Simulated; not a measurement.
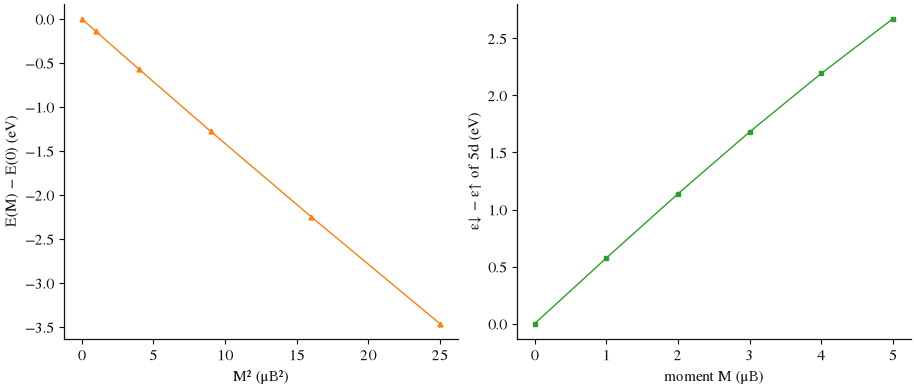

For Re⁺ in [Xe] 4f14 5d5 6s1, the spin moment of the 5d shell is fixed at a series of values. Method: scalar-relativistic Kohn-Sham, BLYP, spin-polarised, spherical densities, point nucleus; computed with the in-house radial solver. The plot shows the energy and the exchange splitting.

**What is the spin-polarisation energy, and which exchange integral follows?**

The energy falls with the moment, to −3.46 eV at M = 5 μB, the largest moment run, in line with Hund's first rule (at fractional spins the functional's fractional-spin error adds to the fall). A fit E = −I M²/4 gives an exchange integral I of about 0.56 eV, and the exchange splitting grows nearly in proportion to M, to 2.67 eV (0.53 eV per μB).

Timing: 6 timed runs behind this needed 0.31 to 0.32 s of wall time each (median 0.32 s), on one thread (processor not recorded).
